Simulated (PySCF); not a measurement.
Run report: C5H9NSi, excited-state calculation

- system: C5H9NSi
- method: TDDFT PBE0/def2-SVPD, vertical, gas phase, core orbitals frozen in the response (PySCF 2.14.0)

The geometry comes from this level: GFN2-xTB.

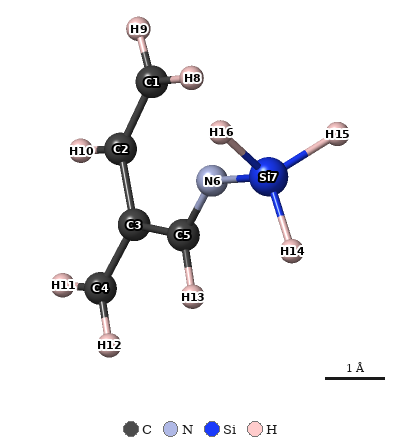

**Figure 1.** The input geometry (ball-and-stick view, seen at a tilt; atoms are numbered from 1 in the order of the input). Bond lengths as drawn: C–C 1.33 to 1.46 Å, C–H 1.07 to 1.10 Å, C–N 1.26 Å, H–Si 1.46 to 1.47 Å and N–Si 1.71 Å.

Input
```
{"job": {"kind": "uv", "xc": "PBE0", "basis": "def2-SVPD", "nstates": 6, "ntriplets": 2}, "charge": 0, "multiplicity": 1}
C     -1.643628     1.468905     0.001098
C     -1.862857     0.167867    -0.138786
C     -0.860282    -0.892353    -0.102905
C     -1.229235    -2.165808    -0.315385
C      0.555689    -0.634803     0.168922
N      1.030491     0.472108     0.525304
Si     2.602187     1.026326     0.929279
H     -0.657063     1.859577     0.171476
H     -2.455603     2.175525    -0.049176
H     -2.871852    -0.190425    -0.311422
H     -2.255130    -2.435101    -0.502689
H     -0.517948    -2.974730    -0.297858
H      1.186216    -1.529300     0.046183
H      3.696632     0.048978     0.854756
H      2.830634     2.109999    -0.024528
H      2.444151     1.502179     2.301803
```

The first line tells a small driver script what to run in PySCF; the rest is the geometry in Å.

Run as:
```bash
OMP_NUM_THREADS=1 python <driver script> task.json out
```

Log
```
coarse grid: 13696 points
cycle   1  E = -539.3211785502  dE =  7.533e-01  |g| = 4.578e-01  |ddm| = 7.253e+00
cycle   2  E = -539.2284873447  dE =  9.269e-02  |g| = 7.741e-01  |ddm| = 2.318e+00
cycle   3  E = -539.3702699972  dE = -1.418e-01  |g| = 1.418e-01  |ddm| = 1.474e+00
cycle   4  E = -539.3753943902  dE = -5.124e-03  |g| = 3.445e-02  |ddm| = 3.163e-01
cycle   5  E = -539.3756702271  dE = -2.758e-04  |g| = 1.652e-02  |ddm| = 9.428e-02
cycle   6  E = -539.3757444514  dE = -7.422e-05  |g| = 2.355e-03  |ddm| = 3.175e-02
cycle   7  E = -539.3757458577  dE = -1.406e-06  |g| = 5.010e-04  |ddm| = 7.371e-03
final grid: 127312 points
cycle   8  E = -539.4460104957  dE = -3.624e-05  |g| = 6.261e-03  |ddm| = 2.010e-01
cycle   9  E = -539.4460076043  dE =  2.891e-06  |g| = 7.161e-03  |ddm| = 3.351e-02
cycle  10  E = -539.4460212373  dE = -1.363e-05  |g| = 1.401e-03  |ddm| = 1.681e-02
cycle  11  E = -539.4460217162  dE = -4.790e-07  |g| = 2.630e-04  |ddm| = 2.457e-03
cycle  12  E = -539.4460217284  dE = -1.224e-08  |g| = 1.521e-04  |ddm| = 8.109e-04
cycle  13  E = -539.4460217346  dE = -6.170e-09  |g| = 3.830e-05  |ddm| = 3.228e-04
cycle  14  E = -539.4460217350  dE = -3.483e-10  |g| = 8.911e-06  |ddm| = 9.789e-05
```

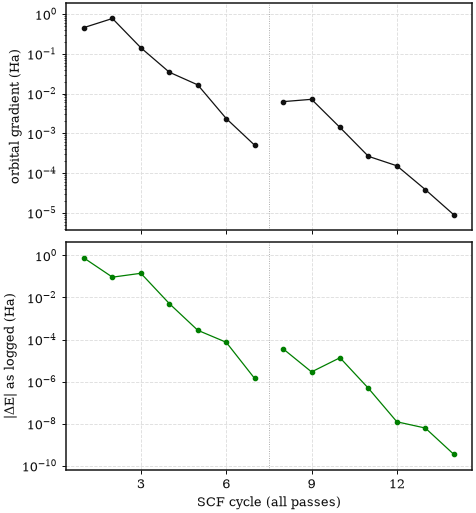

**Figure 2.** Convergence of the self-consistent field: orbital gradient and size of the energy change against the SCF cycle. The dotted line marks the change from a coarse to the final integration grid. The first 7 cycles use a coarse grid, the final grid takes over at cycle 8, and the field converges after 14 cycles in all.

```
converged SCF energy = -539.4460217350

Static polarisability (au): isotropic 101.758, principal 64.728 101.904 138.643

Singlet excitations
state   eV       nm        f      main configurations
  1   3.5120    353.0   0.00030   H->L 0.82, H-1->L 0.13
  2   4.7328    262.0   0.16004   H-1->L 0.74, H->L 0.12
  3   5.1988    238.5   0.00142   H->L+1 0.83, H-1->L+1 0.11
  4   5.9635    207.9   0.09699   H-2->L 0.43, H->L+2 0.40, H-1->L+1 0.09
  5   6.0845    203.8   0.26376   H->L+2 0.49, H-2->L 0.31, H-1->L+1 0.10
  6   6.1356    202.1   0.35913   H-1->L+1 0.58, H-2->L 0.17, H-1->L 0.09

Triplet excitations (Tamm-Dancoff, eV): 2.8818 3.0672
```

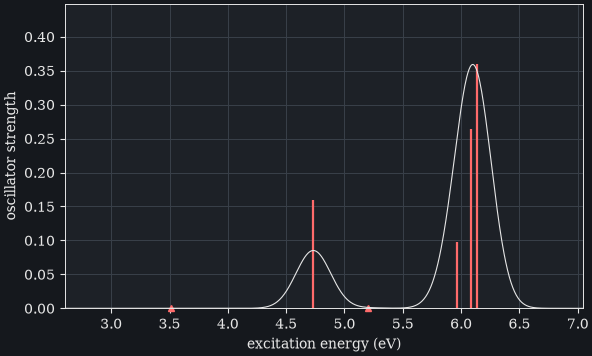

**Figure 3.** Computed excitations as sticks (degenerate states added up, dark ones marked on the axis), with a Gaussian envelope of 0.35 eV full width at half maximum, scaled to the tallest. Of the 6 states the lowest lies at 3.51 eV (f = 0.000); the strongest line is at 6.14 eV, or 202 nm (f = 0.359).

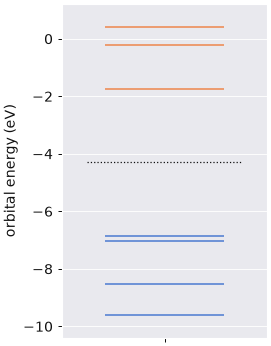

**Figure 4.** Orbital energies near the frontier; the dotted line parts filled from empty levels, and levels within 0.02 eV of each other stand side by side. Highest filled −6.86 eV, lowest empty −1.73 eV, 5.13 eV apart.

Summary

- outcome: converged
- total energy: −539.446022 hartree
- HOMO: −6.86 eV
- LUMO: −1.73 eV
- dipole moment: 1.54 D
- mean polarisability: 101.76 a.u.
- lowest singlet excitation: 3.51 eV
- hardware: 1 CPU thread, shared host
- wall time: 30 s
- peak memory: 0.83 GiB

Hardware: one thread of Arm Neoverse V1. The machine was shared with other jobs.
